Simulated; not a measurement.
System: AsPbI$_{5}$.

Input

```
crystal:
  lattice:
    - [-2.8064229747, 4.6441531427, 5.9182855362]
    - [2.8064229747, -4.6441531427, 5.9182855362]
    - [2.8064229747, 4.6441531427, -5.9182855362]
  atoms:
    - { symbol: As, position: [0.5, 0.5, 0.0] }
    - { symbol: Pb, position: [0.0, 0.0, 0.0] }
    - { symbol: I, position: [0.8072411523, 0.5, 0.3072411523] }
    - { symbol: I, position: [0.1927588477, 0.5, 0.6927588477] }
    - { symbol: I, position: [0.2593363285, 0.2593363285, 0.0] }
    - { symbol: I, position: [0.7406636715, 0.7406636715, 0.0] }
    - { symbol: I, position: [0.5, 0.0, 0.5] }
kpoints:
  mp_grid: { grid: [6, 6, 6] }
  band_path:
    path:
      - [0.0, 0.0, 0.0]
      - [0.5, 0.5, -0.5]
      - [0.3062152872, 0.6937847128, -0.3062152872]
      - [-0.3062152872, 0.3062152872, 0.3062152872]
      - [0.4039434603, -0.4039434603, 0.4039434603]
      - [0.5960565397, 0.4039434603, -0.4039434603]
      - [0.0, 0.5, 0.0]
      - [0.25, 0.25, 0.25]
      - [0.5, 0.0, 0.0]
    npoints: 1
hamiltonian:
  xc: r2scan
  dispersion: rvv10
scf:
  occupations: { method: fermi_dirac, width: 0.03 }
  n_extra_bands: 5
output:
  forces: true
  stress: true
  eigenvalues: true
  write_density: true
  write_potential: true
  elf: true
  volumetric_format: npy
```

Command:

```sh
dft run input.yaml --threads 4 --pin off --max-ram 4608MiB --backend cpu --events-out ev --progress --plain --runs-dir out
```

Below, planes, directions and counts refer to the conventional cell (a = 5.61 Å, b = 9.29 Å, c = 11.84 Å, α = 90.00°, β = 90.00°, γ = 90.00°).

Space group Immm; a cell that goes back to a database of computed crystals (as listed there, or changed since), not necessarily the ambient phase; started from the AlCrF5-71 prototype, which need not be the ambient phase.

The calculation used DFT, r2SCAN+rVV10, plane waves, PAW.

Predict the valence pseudo-density and electron localisation function between the atoms.

Answer. As–I (2.81 Å): ρ at the midpoint is about 0.35 e/Å³; the ELF peaks at about 0.65 between the atoms.
Pb–I (3.07 Å): the density is about 0.24 e/Å³ at the midpoint; the ELF is about 0.35 at the midpoint.
As–I (2.85 Å): ρ is about 0.34 e/Å³ halfway; the ELF peaks at about 0.65 between the atoms.

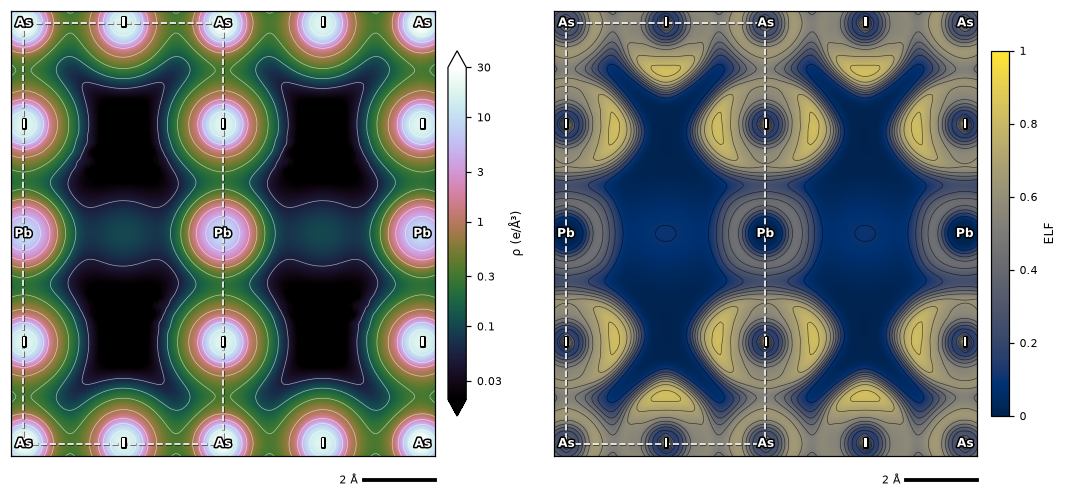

Computed valence pseudo-density and electron localisation function on the (010) plane of the conventional cell, in this order. 

The density is the valence pseudo-density of a PAW calculation; it isn't the true density close to the nuclei.

Cost: the r2SCAN+rVV10 single point behind this (7 atoms in its input) took 1.9 min (wall time) on 4 threads of Arm Neoverse N1, with a peak memory of 2.8 GiB. The host was shared, and the program was a development build.
